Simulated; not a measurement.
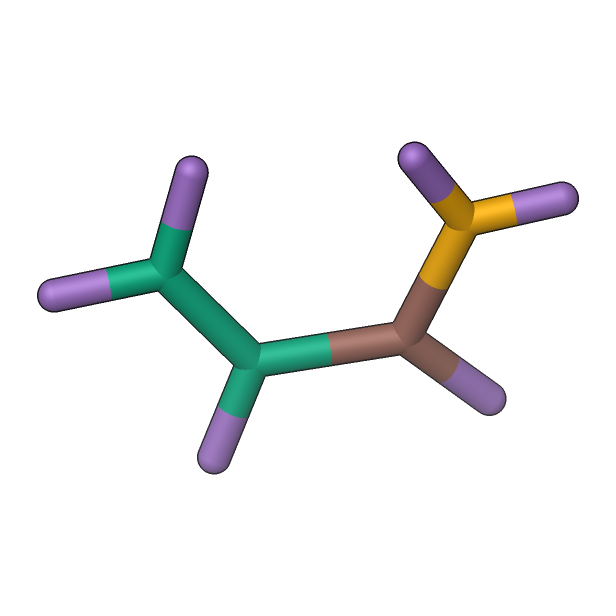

Every bond is drawn as one stick, whatever its order. Colours: boron brown, carbon teal, oxygen orange, hydrogen purple.

State: charge +1, singlet. The computed structure is the end point of a PBE-D4/def2-SVP optimisation. No frequency run is at hand to confirm it as a minimum.

Description:

Formula C2H6BO(+). Coordination: 1 B trigonal planar; 2 C trigonal planar; 1 O trigonal planar.

Cost: the run behind this (10 atoms in its input) took 32 s on 2 threads of AMD EPYC 7B13. The host was shared, and the program was a development build.
